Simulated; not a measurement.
# AlCl2FH4O: the cost of one run

All numbers below are computed with an electronic-structure code (RKS r2SCAN-D4/def2-SVP).

## (1) The starting structure

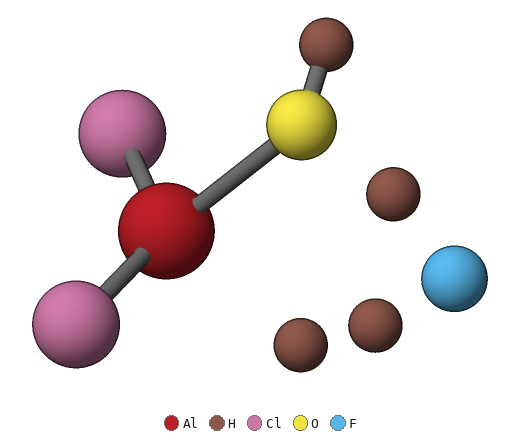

Start, viewed from a chosen angle; aluminium red, hydrogen brown, chlorine pink, oxygen yellow, fluorine blue.

Structure file:

```xyz
9

Al   -1.0752    0.4524   -0.5625
H    -0.9364   -0.9635    0.8478
Cl   -1.4866   -0.4307   -2.3304
Cl   -1.7854    2.0213    0.4806
H     1.3552   -0.1302    0.5458
O     1.0957    0.6091   -0.4551
H    -0.0257   -1.0208    1.2107
F     1.1598   -0.9289    1.4231
H     1.6987    0.3914   -1.1601
```

## (2) Pulling towards end A

Springs on the bonds that form and break draw the guess towards this end; the thresholds are loose.

Input file input.yaml:

```yaml
crystal:
  periodic: [false, false, false]
  atoms:
    - { symbol: Al, position_ang: [-1.0752, 0.4524, -0.5625] }
    - { symbol: H, position_ang: [-0.9364, -0.9635, 0.8478] }
    - { symbol: Cl, position_ang: [-1.4866, -0.4307, -2.3304] }
    - { symbol: Cl, position_ang: [-1.7854, 2.0213, 0.4806] }
    - { symbol: H, position_ang: [1.3552, -0.1302, 0.5458] }
    - { symbol: O, position_ang: [1.0957, 0.6091, -0.4551] }
    - { symbol: H, position_ang: [-0.0257, -1.0208, 1.2107] }
    - { symbol: F, position_ang: [1.1598, -0.9289, 1.4231] }
    - { symbol: H, position_ang: [1.6987, 0.3914, -1.1601] }
basis:
  gaussian: { orbitals: def2-SVP }
hamiltonian:
  xc: r2scan
  dispersion: d4
relax:
  f_tol: 0.15
  max_steps: 25
  restrain:
    - { distance: [0, 5], at: 3.17, k: 30.0 }
    - { distance: [4, 7], at: 2.18, k: 30.0 }
    - { distance: [6, 1], at: 1.92, k: 30.0 }
    - { distance: [0, 1], at: 1.52, k: 30.0 }
    - { distance: [4, 5], at: 0.97, k: 30.0 }
    - { distance: [6, 7], at: 0.88, k: 30.0 }
```

Run with:

```console
$ dft run input.yaml --threads 2 --pin off --max-ram 3072MiB --backend cpu --events-out ev --progress --plain --runs-dir out
```

**Question.** How long does this run take on 2 threads of Arm Neoverse V1, shared host, and how much memory does it need?

About 58 s, with a peak of 0.17 GiB.
